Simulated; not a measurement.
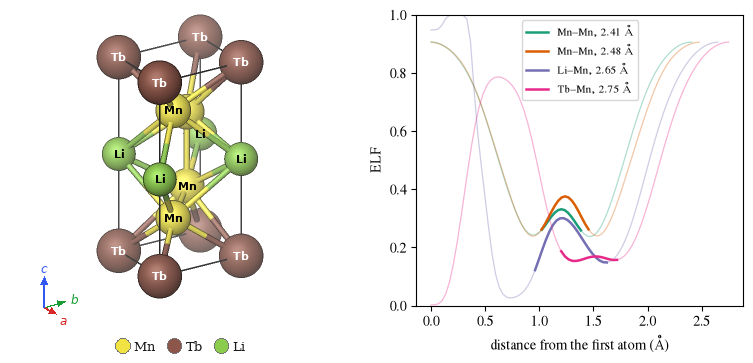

Figure. LiTbMn4. Electron localisation function along straight lines between neighbouring atoms. Thin, pale parts lie inside the atomic spheres. The structure is drawn too.

Space group P-6m2; built by placing these elements on a known structure type; computed pressure about 20 GPa in this cell; the SCF solution may not be the lowest one; Hubbard U of 2.13 eV on Mn d and 4.67 eV on Tb f only; site moments Mn: +3.5 μB, +3.3 μB, −3.2 μB and −3.5 μB; Tb: +6.1 μB in one cell of 6 atoms (ferrimagnetic (opposed moments on unlike sites) in this solution); spin-polarised.

Level of theory: DFT, PAW plane waves, PBE+U.

In a PAW calculation such maps are meaningful between the atoms, not at the nuclei.

Question: What can be read from the curves?

Answer: Mn–Mn (2.41 Å): the ELF is about 0.35 at the midpoint.
Mn–Mn (2.48 Å): the ELF is about 0.40 at the midpoint.
Li–Mn (2.65 Å): the ELF is about 0.25 at the midpoint; no shared electron pair shows on this line.
Tb–Mn (2.75 Å): the ELF is about 0.15 at the midpoint: no shared electron pair shows on this line.

The run behind this (6 atoms in its input) took 6.8 min (wall time) on one thread (processor not recorded). The program was a development build.
